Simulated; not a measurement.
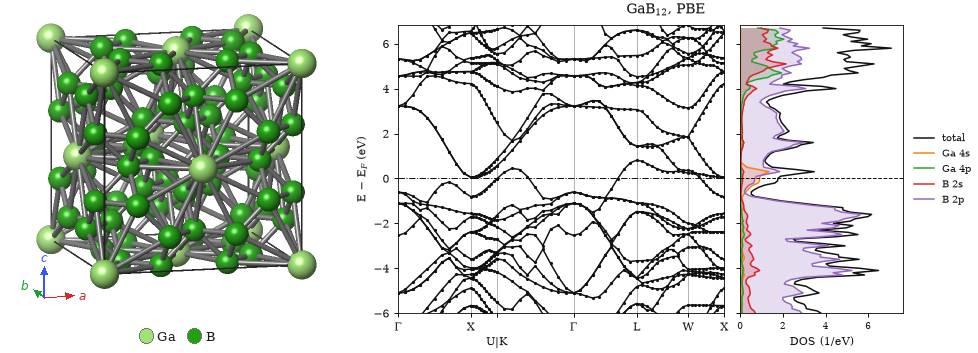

Band structure and density of states, beside the structure. Energies are counted from the Fermi level. The partial curves are projected on Löwdin-orthogonalised atomic shells.

Structure: GaB$_{12}$, space group Fm-3m, 13 atoms in the cell; a = 5.29 Å, b = 5.29 Å, c = 5.29 Å, α = 60.00°, β = 60.00°, γ = 60.00°.

DFT PBE, scalar-relativistic, plane waves, PAW, no spin polarisation, 10×10×10 k mesh, 420 eV cutoff, Gaussian smearing of 0.1 eV.

**Is there a gap at the Fermi level?**

A metal: 1 band crosses the Fermi level along this path.

**What is the density of states at the Fermi level?**

The density of states at the Fermi level isn't well fixed here: it changes fast, and within 0.3 eV it runs from 1.1 to 3.5 per eV and cell.

**Which levels at X lie nearest to the Fermi level?**

At X the nearest levels lie 0.81 eV below and 0.05 eV above the Fermi level.

**What carries the states at the Fermi level?**

By projected weight, the states within 0.3 eV of the Fermi level are Ga 4s (50 %) and B 2p (40 %).

The structure is an invented one, so it need not be a known or stable phase.

Timing: the PBE single point behind this (13 atoms in its input) took 97 s on one thread of Arm Neoverse N1, with a peak memory of 0.53 GiB. The command was `dft run input.yaml --threads 1 --pin off --max-ram 2560MiB --backend cpu --events-out ev --progress --plain --runs-dir out`. The host was shared with other jobs. The program was a development build.
